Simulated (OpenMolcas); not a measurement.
Single-point calculation, with input and output: C$_{3}$H$_{5}$B (charge −1) (part 2 of 2)

The same run, continued: C$_{3}$H$_{5}$B, charge −1, multiplicity 2, SMILES B[C-]1[CH]C1; HF/ANO-XS-VDZ, UHF (OpenMolcas 26.06). The geometry comes from this level: GFN2-xTB. The settings are looser than a standard set-up, so the numbers are not reference values.

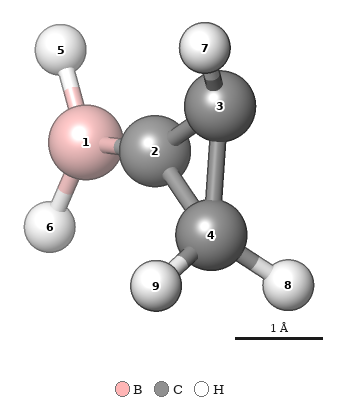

Fig. 1: The structure (ball-and-stick view, seen at a tilt; atoms are numbered from 1 in the order of the input).

## The program's output, continued
```
   9  -141.000026370  -378.865024831   144.775807435  -1.45E-03*   2.56E-02*   1.03E-02*    7.47E+00   7.12E+01   c2DIIS       0.
  10  -141.000777453  -378.925897331   144.835928851  -7.51E-04*   3.64E-02*   4.47E-03*    7.46E+00   7.13E+01   QNRc2DIIS    0.
  11  -141.001155304  -378.912414984   144.822068653  -3.78E-04*   1.70E-01*   4.05E-03*    7.47E+00   7.12E+01   QNRc2DIIS    0.
  12  -141.001821925  -378.911694369   144.820681417  -6.67E-04*   2.35E-02*   1.46E-03*    7.47E+00   7.12E+01   QNRc2DIIS    0.
  13  -141.001858627  -378.896314465   144.805264811  -3.67E-05*   8.10E-03*   4.50E-04*    7.47E+00   7.12E+01   QNRc2DIIS    0.
  14  -141.001864150  -378.898758732   144.807703555  -5.52E-06*   2.64E-03*   1.33E-04     7.47E+00   7.12E+01   QNRc2DIIS    0.
  15  -141.001864746  -378.897087338   144.806031565  -5.96E-07*   2.75E-03*   1.16E-04     7.47E+00   7.12E+01   QNRc2DIIS    0.
  16  -141.001865156  -378.897525732   144.806469549  -4.10E-07*   7.74E-04    4.15E-05     7.47E+00   7.12E+01   QNRc2DIIS    0.
  17  -141.001865215  -378.895991108   144.804934866  -5.95E-08*   2.13E-04    2.26E-05     7.47E+00   7.12E+01   QNRc2DIIS    0.
  18  -141.001865226  -378.896147360   144.805091107  -1.11E-08*   2.49E-04    9.33E-06     7.47E+00   7.12E+01   QNRc2DIIS    0.
  19  -141.001865231  -378.896210178   144.805153920  -4.84E-09*   5.78E-05    2.67E-06     7.47E+00   7.12E+01   QNRc2DIIS    0.
  20  -141.001865232  -378.896216249   144.805159991  -3.80E-10    2.06E-05    9.35E-07     7.47E+00   7.12E+01   QNRc2DIIS    0.

       Convergence after  20 Iterations
--

 *****************************************************************************************************************************
 *                                             SCF/KS-DFT Program, Final results                                             *
 *                                                       Final Results                                                       *
 *****************************************************************************************************************************

::    Total SCF energy                               -141.0018652315
      One-electron energy                            -378.8962162491
      Two-electron energy                             144.8051599909
      Nuclear repulsion energy                         93.0891910267
      Kinetic energy (interpolated)                   141.6884836924
      Virial theorem                                    0.9951540277
      Total spin, S(S+1)                                0.8748228731
      Total spin, S                                     0.5605766701
      Max non-diagonal density matrix element           0.0000072961
      Max non-diagonal Fock matrix element              0.0000009038

      All orbitals with orbital energies smaller than  E(LUMO)+0.5 are printed

++    Molecular orbitals:
      -------------------

      Title: UHF orbitals (alpha)

      Molecular orbitals for symmetry species 1: a

          Orbital            1         2         3         4         5         6         7         8         9        10
          Energy          -11.0428  -11.0378  -10.9964   -7.3389   -0.9519   -0.6243   -0.5836   -0.4878   -0.4101   -0.3420
          Occ. No.          1.0000    1.0000    1.0000    1.0000    1.0000    1.0000    1.0000    1.0000    1.0000    1.0000

          Orbital           11        12        13        14        15        16        17        18        19        20
          Energy           -0.2882   -0.2320   -0.2142   -0.1727   -0.0412    0.3691    0.4183    0.4487    0.4960    0.5011
          Occ. No.          1.0000    1.0000    1.0000    1.0000    1.0000    0.0000    0.0000    0.0000    0.0000    0.0000

          Orbital           21        22        23        24        25        26        27        28        29
          Energy            0.5096    0.5761    0.5818    0.6273    0.6718    0.6784    0.7091    0.7778    0.8200
          Occ. No.          0.0000    0.0000    0.0000    0.0000    0.0000    0.0000    0.0000    0.0000    0.0000

--

++    Static properties:
      ------------------

      LoProp Charges per center

                   B1       C2       C3       C4       H5       H6       H7       H8       H9
      Nuclear      5.0000   6.0000   6.0000   6.0000   1.0000   1.0000   1.0000   1.0000   1.0000
      Electronic  -5.3686  -6.1887  -6.2605  -6.3015  -1.0654  -1.0648  -0.9002  -0.9208  -0.9294

      Total       -0.3686  -0.1887  -0.2605  -0.3015  -0.0654  -0.0648   0.0998   0.0792   0.0706
--

      All orbitals with orbital energies smaller than  E(LUMO)+0.5 are printed

++    Molecular orbitals:
      -------------------

      Title: UHF orbitals (beta)

      Molecular orbitals for symmetry species 1: a

          Orbital            1         2         3         4         5         6         7         8         9        10
          Energy          -11.0380  -11.0211  -11.0065   -7.3310   -0.9406   -0.6154   -0.5532   -0.4685   -0.3933   -0.3354
          Occ. No.          1.0000    1.0000    1.0000    1.0000    1.0000    1.0000    1.0000    1.0000    1.0000    1.0000

          Orbital           11        12        13        14        15        16        17        18        19        20
          Energy           -0.2853   -0.2191   -0.1910   -0.1237    0.3048    0.4029    0.4195    0.4581    0.4981    0.5026
          Occ. No.          1.0000    1.0000    1.0000    1.0000    0.0000    0.0000    0.0000    0.0000    0.0000    0.0000

          Orbital           21        22        23        24        25        26        27        28
          Energy            0.5149    0.5841    0.5941    0.6337    0.6852    0.7232    0.7491    0.7794
          Occ. No.          0.0000    0.0000    0.0000    0.0000    0.0000    0.0000    0.0000    0.0000

--

++    Molecular charges:
      ------------------

      Mulliken charges per centre and basis function type
      ---------------------------------------------------

                            B1                      C2                      C3                      C4                      H5                      H6
                     alpha        beta       alpha        beta       alpha        beta       alpha        beta       alpha        beta       alpha        beta
      1s           1.0004      1.0003      0.9978      0.9978      0.9975      0.9975      0.9981      0.9981      0.5159      0.5883      0.5125      0.5886
      2s           0.5933      0.4555      0.6472      0.7294      0.7690      0.6048      0.6855      0.6894     -0.0088     -0.0052     -0.0083     -0.0050
      2px          0.4894      0.3111      0.3883      0.5160      0.4829      0.4211      0.5686      0.5805      0.0000      0.0000      0.0000      0.0000
      2pz          0.5604      0.1789      0.4126      0.5987      0.8494      0.2114      0.5216      0.5340      0.0000      0.0000      0.0000      0.0000
      2py          0.4506      0.4012      0.3694      0.4041      0.5322      0.4606      0.4668      0.4521      0.0000      0.0000      0.0000      0.0000
      3s          -0.0033     -0.0066     -0.0087     -0.0071     -0.0129     -0.0134     -0.0115     -0.0116      0.0000      0.0000      0.0000      0.0000
      3px          0.0054      0.0010      0.0011      0.0006     -0.0126     -0.0115     -0.0093     -0.0086      0.0000      0.0000      0.0000      0.0000
      3pz          0.0046     -0.0021     -0.0080     -0.0048     -0.0181     -0.0054     -0.0087     -0.0056      0.0000      0.0000      0.0000      0.0000
      3py          0.0011      0.0003     -0.0076     -0.0043     -0.0079     -0.0087     -0.0136     -0.0148      0.0000      0.0000      0.0000      0.0000
      Total        3.1020      2.3397      2.7922      3.2304      3.5795      2.6565      3.1976      3.2133      0.5071      0.5831      0.5042      0.5837
      Total              5.4416                  6.0226                  6.2360                  6.4109                  1.0902                  1.0879

      Charge           -0.4416                 -0.0226                 -0.2360                 -0.4109                 -0.0902                 -0.0879

                            H7                      H8                      H9
                     alpha        beta       alpha        beta       alpha        beta
      1s           0.4294      0.4854      0.4464      0.4575      0.4507      0.4665
      2s          -0.0030     -0.0037     -0.0025     -0.0059     -0.0037     -0.0063
      2px          0.0000      0.0000      0.0000      0.0000      0.0000      0.0000
      2pz          0.0000      0.0000      0.0000      0.0000      0.0000      0.0000
      2py          0.0000      0.0000      0.0000      0.0000      0.0000      0.0000
      3s           0.0000      0.0000      0.0000      0.0000      0.0000      0.0000
      3px          0.0000      0.0000      0.0000      0.0000      0.0000      0.0000
      3pz          0.0000      0.0000      0.0000      0.0000      0.0000      0.0000
      3py          0.0000      0.0000      0.0000      0.0000      0.0000      0.0000
      Total        0.4264      0.4817      0.4440      0.4515      0.4471      0.4601
      Total              0.9081                  0.8955                  0.9072

      Charge            0.0919                  0.1045                  0.0928

      Total electronic charge=   29.000000

      Total            charge=   -1.000000
--

++    Static properties:
      ------------------

      LoProp Charges per center

                   B1       C2       C3       C4       H5       H6       H7       H8       H9
      Nuclear      5.0000   6.0000   6.0000   6.0000   1.0000   1.0000   1.0000   1.0000   1.0000
      Electronic  -5.3686  -6.1887  -6.2605  -6.3015  -1.0654  -1.0648  -0.9002  -0.9208  -0.9294

      Total       -0.3686  -0.1887  -0.2605  -0.3015  -0.0654  -0.0648   0.0998   0.0792   0.0706
--

++    Natural Bond Order analysis
      ---------------------------
      Based on LoProp computed density
      -------------------------------------------------------------------------------------
      Atom A       Atom B       Bond Order
      -------------------------------------------------------------------------------------
      NBO located      0.996 non-bonded electrons on atom B1
      NBO located      1.003 non-bonded electrons on atom C2
      NBO located      1.003 non-bonded electrons on atom C3
      NBO located      1.004 non-bonded electrons on atom C4
      The remaining   12.914 electrons are to be considered as diffuse
--

++    Molecular orbitals:
      -------------------

      Title: Natural orbitals

      Molecular orbitals for symmetry species 1: a

          Orbital            1         2         3         4         5         6         7         8         9        10
          Energy          -11.0185  -11.0376  -10.9975   -7.3334   -0.6850   -0.3797   -0.4603   -0.2966   -0.3539   -0.4265
          Occ. No.          2.0000    2.0000    2.0000    2.0000    2.0000    1.9999    1.9998    1.9997    1.9996    1.9996

          Orbital           11        12        13        14        15        16        17        18        19        20
          Energy           -0.6086   -0.5302   -0.3080   -0.1436    0.1211    0.4518    0.6911    0.7002    0.7003    0.7824
          Occ. No.          1.9990    1.9988    1.9983    1.9412    1.0000    0.0588    0.0017    0.0012    0.0010    0.0004

          Orbital           21        22        23        24        25        26        27        28        29        30
          Energy            0.8213    0.9383    1.0157    0.8531    0.8379    1.1131    1.2897    1.4107    0.8496    0.7590
          Occ. No.          0.0004    0.0003    0.0002    0.0001    0.0000    0.0000    0.0000    0.0000    0.0000    0.0000

          Orbital           31        32        33        34        35        36        37        38        39        40
          Energy            0.9526    0.7060    0.6429    0.7228    0.7703    1.0244    1.0545    1.0331    1.0981    1.0939
          Occ. No.          0.0000    0.0000    0.0000    0.0000    0.0000    0.0000    0.0000    0.0000    0.0000    0.0000

          Orbital           41        42        43        44        45        46
          Energy            1.1762    1.0193    1.4912    1.3882    1.4109    1.4553
          Occ. No.          0.0000    0.0000    0.0000    0.0000    0.0000    0.0000

--

++    Molecular properties:
      ---------------------

      Charge (e):
                      =   -1.0000
      Dipole Moment (debye):
      Origin of the operator (angstrom)=    0.0924    0.0088   -0.1262
                   X=  2.9025E+00               Y= -3.0009E+00               Z= -6.4049E-01           Total=  4.2237E+00
      Center of Charge (angstrom)
                     X=   -0.51190616               Y=    0.63361025               Z=    0.00712129
      Quadrupole Moment (debye*angstrom):
      Origin of the operator (angstrom)=    0.0924    0.0088   -0.1262
                  XX= -3.5893E+01              XY=  5.4108E+00              XZ=  3.1039E+00              YY= -3.8615E+01
                  YZ= -2.1487E+00              ZZ= -3.3572E+01
      In traceless form (debye*angstrom)
                  XX=  2.0006E-01              XY=  8.1163E+00              XZ=  4.6558E+00              YY= -3.8826E+00
                  YZ= -3.2231E+00              ZZ=  3.6826E+00
--

--- Stop Module: scf /rc=_RC_ALL_IS_WELL_ ---
--- Module scf spent 2 seconds ---

.##################.
.# Happy landing! #.
.##################.

    Timing: Wall=4.17 User=3.42 System=0.71
```

The run was set up as follows.

## The input
```
* C3H5B Hartree-Fock

&gateway
  coord=coord.xyz
  basis=ANO-XS-VDZ
  group=NoSym
  ricd

&seward

&scf
  uhf
  charge=-1
  spin=2
  scramble=0.25
  prorbitals=1 1
```

## File coord.xyz
```
9

B     -1.021830     1.248840     0.353800
C     -0.036140     0.261770    -0.080600
C      1.091680    -0.149420    -0.770080
C      0.311630    -1.206740    -0.068920
H     -0.913170     2.416570     0.072240
H     -1.976950     0.948080     1.029160
H      2.148100     0.081960    -0.743430
H     -0.258960    -1.932450    -0.665380
H      0.655640    -1.668610     0.873220
```

Launched with:
```bash
export MOLCAS_MEM=1860
pymolcas step1.inp > step1.log
```

## Results in brief

```csv
quantity,value
outcome,converged
total energy,−141.001865 hartree
basis functions,46
⟨S²⟩,0.875
hardware,"1 thread of AMD EPYC (Zen 3), 64 GiB of memory available, shared host"
wall time,4.8 s
peak memory,0.077 GiB
```

These settings are looser than, or depart from, a standard set-up, so the numbers are not reference values for this system. Also noted for this run: spin contamination; basis set made for a relativistic Hamiltonian, run without one. ⟨S²⟩ is 0.87 against 0.75 for a pure state: the solution is spin-contaminated.
